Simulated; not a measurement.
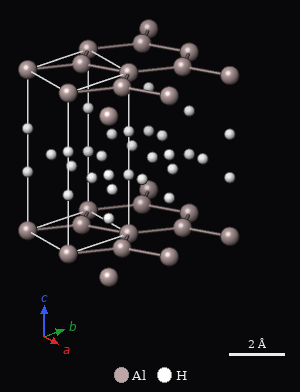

Starting structure of solid Al$_{2}$H$_{5}$ (a generated structure, set up in P-6m2) (coarse preliminary run). A ball-and-stick model of the cell of the calculation, repeated 2 × 2 × 1 with one cell outlined, seen slightly off an axis.

These are results of DFT PBE, scalar-relativistic, plane waves, PAW, not measurements.

Input
```yaml
crystal:
  lattice:
    - [3.70716303, 0.0, 0.0]
    - [-1.85358151, 3.21049736, 0.0]
    - [0.0, 0.0, 6.05726102]
  atoms:
    - { symbol: Al, position: [0.0, 0.0, 0.0] }
    - { symbol: Al, position: [0.33333333, 0.66666667, 0.0] }
    - { symbol: H, position: [0.83269788, 0.16730212, 0.5] }
    - { symbol: H, position: [0.83269788, 0.66539576, 0.5] }
    - { symbol: H, position: [0.33460424, 0.16730212, 0.5] }
    - { symbol: H, position: [0.0, 0.0, 0.63465005] }
    - { symbol: H, position: [0.0, 0.0, 0.36534995] }
basis:
  ecutwfc: 420
kpoints:
  mp_grid: { grid: [6, 6, 4] }
hamiltonian:
  xc: pbe
scf:
  occupations: { method: gaussian, width: 0.1 }
  lower_state_search: "off"
output:
  forces: true
  stress: true
  eigenvalues: true
relax:
  adjacent_minimum: "off"
  f_tol: 0.04
  max_steps: 70
  cell: { stress_tol: 0.4 }
```

Command:
```bash
dft run input.yaml --threads 1 --pin off --max-ram 2048MiB --backend cpu --events-out ev --progress --plain --runs-dir out
```

### Predict the outcome.

After 12 accepted moves (15 points after the start) the energy has fallen by 4.973 eV per cell of the calculation. Largest force component: 1 eV/Å at the start, 0.013 eV/Å at the end. Pressure: 16.35 GPa at the start and 0.02 GPa at the end. The line search rejected the trial step at point 8 of the run, counted from 0. At 2 points the geometry stayed and the basis and grid were re-selected for the new cell (energy shift of 89.1 meV per cell of the calculation at most each time). The largest moves relative to the cell, 0.74 Å, are those of H3, H4 and H5. H5 goes along [2 1 0]. Al stays in place. The drawn cell changes as follows: a = b 3.707 → 4.485 Å (+21.0 %), c 6.057 → 4.606 Å (−24.0 %); the volume changes by +11.3 %. Some distances before and after: H3–H4 1.847 → 0.949 Å, H6–H7 1.631 → 0.897 Å, Al1–Al2 2.140 → 2.590 Å, Al1–H6 2.213 → 1.855 Å. The space group stays P-6m2 (No. 187). Cost: 32 s on 1 thread of Arm Neoverse V2, on a shared host, peak memory 0.32 GiB.

Step by step:

| step | E − E(0), meV/atom | largest force component, eV/Å | pressure, GPa | volume, Å³/atom | note |
| --- | --- | --- | --- | --- | --- |
| 0 | 0.00 | 1.0481 | 16.35 | 10.299 |  |
| 1 | -219.50 | 0.8789 | 6.95 | 10.951 |  |
| 2 | -357.76 | 1.2454 | 3.26 | 11.066 |  |
| 3 | -514.51 | 1.4324 | 2.99 | 11.176 |  |
| 4 | -524.76 | 3.4064 | 7.52 | 11.286 |  |
| 5 | -588.35 | 0.9327 | 1.92 | 11.277 |  |
| 6 | -630.68 | 0.6472 | 1.18 | 11.011 |  |
| 7 | -683.45 | 0.6250 | 2.06 | 10.586 |  |
| 8 | -632.64 | 5.1183 | 5.00 | 10.636 | rejected |
| 9 | -693.63 | 0.4432 | 0.72 | 11.042 |  |
| 10 | -696.24 | 0.2375 | 0.02 | 11.194 |  |
| 11 | -696.74 | 0.0785 | -0.03 | 11.262 |  |
| 12 | -696.87 | 0.0027 | 0.00 | 11.254 |  |
| 13 | -709.60 | 0.0755 | 0.68 | 11.254 | same geometry, new basis |
| 14 | -710.19 | 0.0130 | 0.02 | 11.466 |  |
| 15 | -710.44 | 0.0133 | 0.02 | 11.466 | same geometry, new basis |

The structure at the end:

```
CELL_PARAMETERS angstrom
4.48548 0.00000 0.00000
-2.24274 3.88454 0.00000
0.00000 0.00000 4.60620
ATOMIC_POSITIONS crystal
Al 0.00000 0.00000 0.00000
Al 0.33333 0.66667 0.00000
H 0.73718 0.26282 0.50000
H 0.73718 0.47437 0.50000
H 0.52563 0.26282 0.50000
H 0.00000 0.00000 0.59735
H 0.00000 0.00000 0.40265
```

After the run, drawn alike:

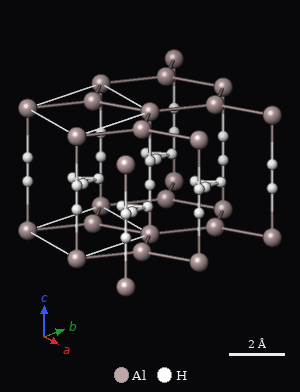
